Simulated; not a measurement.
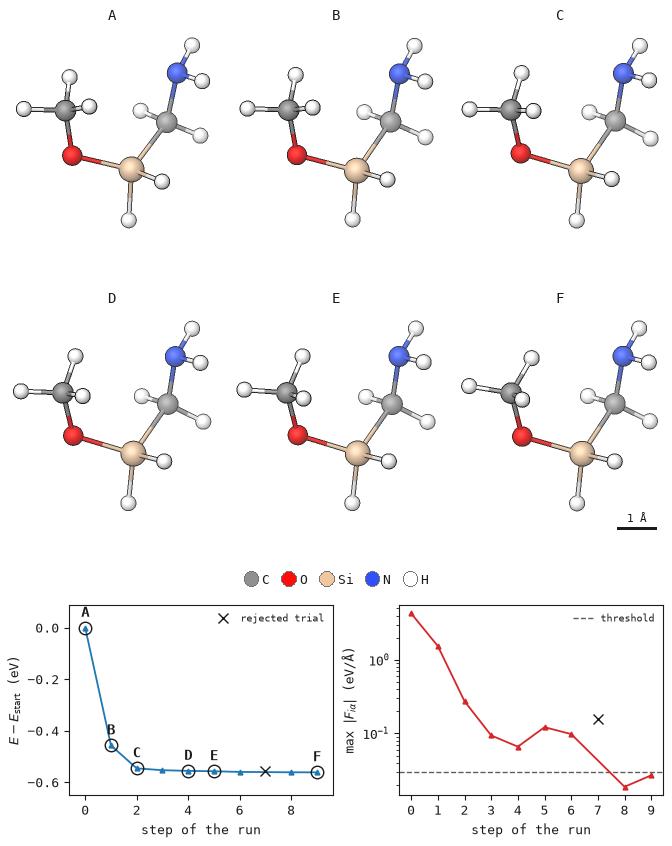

Frames of a relaxation of C2H9NOSi (coarse preliminary run), marked on the history of the run. A ball-and-stick model, seen at a tilt.

The start comes from a force field.

Computed with an electronic-structure code, RKS PBE-D4/def2-SVP. (force threshold 0.03 eV/Å; at most 200 steps)

Q: What happens along the run?

A: After 8 accepted moves (9 points after the start) the energy has fallen by 0.561 eV. The largest force component goes from 4.3 to 0.027 eV/Å. The line search rejected the trial step at point 7 of the run, counted from 0. The largest move after the best rigid fit is that of an H atom, 0.54 Å. By element the largest moves are H 0.54 Å, C 0.12 Å, N 0.10 Å, O 0.08 Å, Si 0.08 Å. Some distances before and after: C–H 1.037 → 1.124 Å, C–Si 1.833 → 1.899 Å, C–O 1.360 → 1.419 Å, C–H 1.065 → 1.113 Å. Among the angles between lasting bonds that change: C–O–Si 116.5° → 122.9°, O–Si–C 118.4° → 112.2°, N–C–H 110.1° → 116.2°. From step 0 to 1: an H atom moves most (0.09 Å), energy −0.457 eV. From step 1 to 2: an H atom moves most (0.14 Å), energy −0.089 eV. From step 2 to 4: an H atom moves most (0.10 Å), energy −0.010 eV. From step 4 to 5: an H atom moves most (0.12 Å), energy −0.001 eV. From step 5 to 9: an H atom moves most (0.17 Å), energy −0.004 eV.

```json
{"step": "0", "E − E(0), eV": "0.0000", "largest force component, eV/Å": "4.2749", "note": ""}
{"step": "1", "E − E(0), eV": "-0.4565", "largest force component, eV/Å": "1.5382", "note": ""}
{"step": "2", "E − E(0), eV": "-0.5454", "largest force component, eV/Å": "0.2735", "note": ""}
{"step": "3", "E − E(0), eV": "-0.5525", "largest force component, eV/Å": "0.0937", "note": ""}
{"step": "4", "E − E(0), eV": "-0.5552", "largest force component, eV/Å": "0.0659", "note": ""}
{"step": "5", "E − E(0), eV": "-0.5566", "largest force component, eV/Å": "0.1214", "note": ""}
{"step": "6", "E − E(0), eV": "-0.5592", "largest force component, eV/Å": "0.0977", "note": ""}
{"step": "7", "E − E(0), eV": "-0.5567", "largest force component, eV/Å": "0.1561", "note": "rejected"}
{"step": "8", "E − E(0), eV": "-0.5607", "largest force component, eV/Å": "0.0188", "note": ""}
{"step": "9", "E − E(0), eV": "-0.5609", "largest force component, eV/Å": "0.0269", "note": ""}
```

The run behind this (14 atoms in its input) took 16 s of wall time on 4 threads of Arm Neoverse V1. Command: `dft run in.yaml --threads 4 --pin off --events-out ev --progress --plain --max-ram 10444MiB`. The host was shared, so the time is rough. The program was a development build.
